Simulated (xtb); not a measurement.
**[WNH2O3]− (SMILES [NH2][W-](=[O])(=[O])=[O]) at GFN2-xTB**

Aim: the energy change on altering one bond length of [WNH2O3]− at GFN2-xTB, from 2 runs. 

The calculation is run with xtb 6.7.1.

1 further run of the same task is left out (set aside as unsound or not needed).

## Step 1: The molecule

[WNH2O3]− has 7 atoms, charge -1, and is taken as a singlet. As SMILES, `[NH2][W-](=[O])(=[O])=[O]`. The shape comes from GFN2-xTB, which is rough for such elements, and wasn't checked as a minimum.

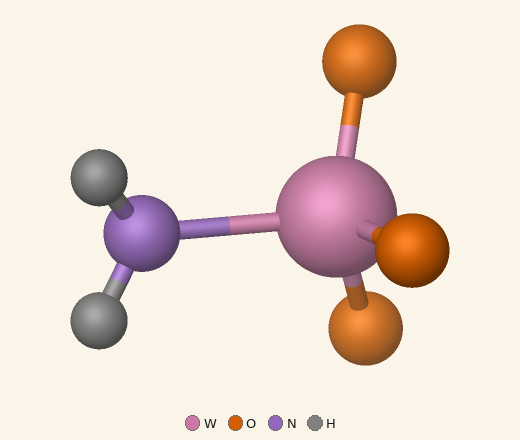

Viewed from a chosen angle; tungsten pink, oxygen orange, nitrogen purple, hydrogen grey.

## Step 2: Energy and forces at GFN2-xTB

The input, coord:

```
$coord
      0.770894875280      1.370920714371      0.427078104165  w
      0.534017705558      1.059361568204      3.658471982753  o
      3.838581779691      1.140903250482     -0.632529128435  o
     -0.866911859672      3.956614073435     -0.681680904936  o
     -1.091449117800     -1.818596833295     -1.031847155829  n
     -0.221816052509     -3.549737141542     -1.075896671794  h
     -2.963336227809     -2.159465631655     -0.663596225924  h
$end
```

Started as:

```bash
$ xtb coord --grad -c -1 --parallel 1 > coord.out 2> xtb.err
```

Log, cut to the lines that bear on the results:

```text
* xtb version 6.7.1
[...]
          :  # basis functions                  28          :
[...]
          :  # electrons                        32          :
[...]
          :  Hamiltonian                  GFN2-xTB          :
[...]
          :  net charge                         -1          :
          :  unpaired electrons                  0          :
[...]
   *** convergence criteria satisfied after 24 iterations ***
[...]
         ::                     SUMMARY                     ::
         :::::::::::::::::::::::::::::::::::::::::::::::::::::
         :: total energy             -18.865468653020 Eh    ::
         :: gradient norm              0.000910906170 Eh/a0 ::
         :: HOMO-LUMO gap              4.734939960761 eV    ::
         ::.................................................::
         :: SCC energy               -18.949565720981 Eh    ::
         :: -> isotropic ES            0.197340620116 Eh    ::
         :: -> anisotropic ES          0.007036777461 Eh    ::
         :: -> anisotropic XC          0.001695953908 Eh    ::
         :: -> dispersion             -0.004969671320 Eh    ::
         :: repulsion energy           0.084097067961 Eh    ::
         :: add. restraining           0.000000000000 Eh    ::
         :: total charge              -1.000000000000 e     ::
         :::::::::::::::::::::::::::::::::::::::::::::::::::::
[...]
        16        2.0000           -0.1926624              -5.2426 (HOMO)
        17                         -0.0186565              -0.5077 (LUMO)
[...]
     #   Z          covCN         q      C6AA      α(0)
     1  74 w        3.353     1.065   392.070    43.671
     2   8 o        0.830    -0.640    27.132     6.983
     3   8 o        0.830    -0.634    26.974     6.963
     4   8 o        0.830    -0.634    26.992     6.965
     5   7 n        2.582    -0.449    31.802     8.375
     6   1 h        0.859     0.146     1.426     1.871
     7   1 h        0.859     0.146     1.429     1.872
[...]
     #   Z sym  total        # sym  WBO       # sym  WBO       # sym  WBO
 ---------------------------------------------------------------------------
     1  74 w    6.939 --     3 o    1.939     4 o    1.932     2 o    1.927
                             5 n    1.018
     2   8 o    2.192 --     1 w    1.927
     3   8 o    2.199 --     1 w    1.939
     4   8 o    2.198 --     1 w    1.932
     5   7 n    3.017 --     1 w    1.018     7 h    0.910     6 h    0.910
     6   1 h    0.979 --     5 n    0.910
     7   1 h    0.979 --     5 n    0.910
 ---------------------------------------------------------------------------
[...]
molecular dipole:
                 x           y           z       tot (Debye)
 q only:       -1.378      -2.468      -0.843
   full:       -1.517      -2.772      -0.817       8.296
molecular quadrupole (traceless):
[...]
          | TOTAL ENERGY              -18.865468653020 Eh   |
          | GRADIENT NORM               0.000910906170 Eh/α |
          | HOMO-LUMO GAP               4.734939960761 eV   |
           -------------------------------------------------
[...]
```

Standard error:

```text
normal termination of xtb
```

Wall time 0.034 s (1 thread of Intel Xeon Platinum 8488C (Sapphire Rapids), shared host).

## Step 3: The distorted shape, same level

The input, .CHRG:

```
-1
```

The input, .UHF:

```
0
```

The input, in.coord:

```
$coord angs
     0.1644700     0.7437160     0.3100970  W
     0.0391200     0.5788460     2.0200770  O
     2.0312900     0.6037400    -0.3347200  O
    -0.7022200     2.1120060    -0.2766330  O
    -0.8210400    -0.9441040    -0.4619330  N
    -0.3608500    -1.8601840    -0.4852430  H
    -1.8116000    -1.1244840    -0.2670630  H
$end
```

Started as:

```bash
$ xtb in.coord --json --grad --parallel 1 > xtb.out
```

Log, cut to the lines that bear on the results:

```text
* xtb version 6.7.1
[...]
          :  # basis functions                  28          :
[...]
          :  # electrons                        32          :
[...]
          :  Hamiltonian                  GFN2-xTB          :
[...]
          :  net charge                         -1          :
          :  unpaired electrons                  0          :
[...]
   *** convergence criteria satisfied after 24 iterations ***
[...]
         ::                     SUMMARY                     ::
         :::::::::::::::::::::::::::::::::::::::::::::::::::::
         :: total energy             -18.844443931288 Eh    ::
         :: gradient norm              0.091028011748 Eh/a0 ::
         :: HOMO-LUMO gap              3.528702527134 eV    ::
         ::.................................................::
         :: SCC energy               -18.914129484673 Eh    ::
         :: -> isotropic ES            0.192623144746 Eh    ::
         :: -> anisotropic ES          0.006259037112 Eh    ::
         :: -> anisotropic XC          0.001658895185 Eh    ::
         :: -> dispersion             -0.004893052660 Eh    ::
         :: repulsion energy           0.069685553385 Eh    ::
         :: add. restraining           0.000000000000 Eh    ::
         :: total charge              -1.000000000000 e     ::
         :::::::::::::::::::::::::::::::::::::::::::::::::::::
[...]
        16        2.0000           -0.1821909              -4.9577 (HOMO)
        17                         -0.0525135              -1.4290 (LUMO)
[...]
     #   Z          covCN         q      C6AA      α(0)
     1  74 W        3.340     1.085   389.654    43.537
     2   8 O        0.830    -0.629    26.857     6.947
     3   8 O        0.817    -0.686    28.358     7.139
     4   8 O        0.830    -0.623    26.713     6.929
     5   7 N        2.582    -0.450    31.807     8.376
     6   1 H        0.859     0.153     1.378     1.839
     7   1 H        0.859     0.149     1.409     1.859
[...]
molecular dipole:
                 x           y           z       tot (Debye)
 q only:       -1.432      -2.486      -0.828
   full:       -1.679      -2.793      -0.774       8.512
molecular quadrupole (traceless):
[...]
          | TOTAL ENERGY              -18.844443931288 Eh   |
          | GRADIENT NORM               0.091028011748 Eh/α |
          | HOMO-LUMO GAP               3.528702527134 eV   |
           -------------------------------------------------
[...]
```

Standard error:

```text
normal termination of xtb
```

Wall time 0.03 s (1 thread of Intel Xeon Platinum 8488C (Sapphire Rapids), shared host).

## Step 4: Results

At GFN2-xTB:

| quantity | value |
| --- | --- |
| first shape: total energy | -18.86547 Eh |
| first shape: HOMO energy | -5.24 eV |
| first shape: LUMO energy | -0.51 eV |
| first shape: HOMO–LUMO gap | 4.73 eV |
| first shape: dispersion energy | -13.05 kJ/mol |
| first shape: largest force on an atom | 0.025 eV/Å |
| first shape: mean polarisability (D4 model) | 76.7 bohr³ |
| distorted shape: total energy | -18.84444 Eh |
| distorted shape: HOMO energy | -4.96 eV |
| distorted shape: LUMO energy | -1.43 eV |
| distorted shape: HOMO–LUMO gap | 3.53 eV |
| distorted shape: dispersion energy | -12.85 kJ/mol |
| distorted shape: largest force on an atom | 3.459 eV/Å |
| distorted shape: mean polarisability (D4 model) | 76.6 bohr³ |
| energy change with the W1–O3 bond stretched from 1.722 to 1.980 Å | 0.572 eV |

What this shows: With the W1–O3 bond stretched from 1.722 to 1.980 Å the energy rises by 0.57 eV (13.2 kcal/mol).
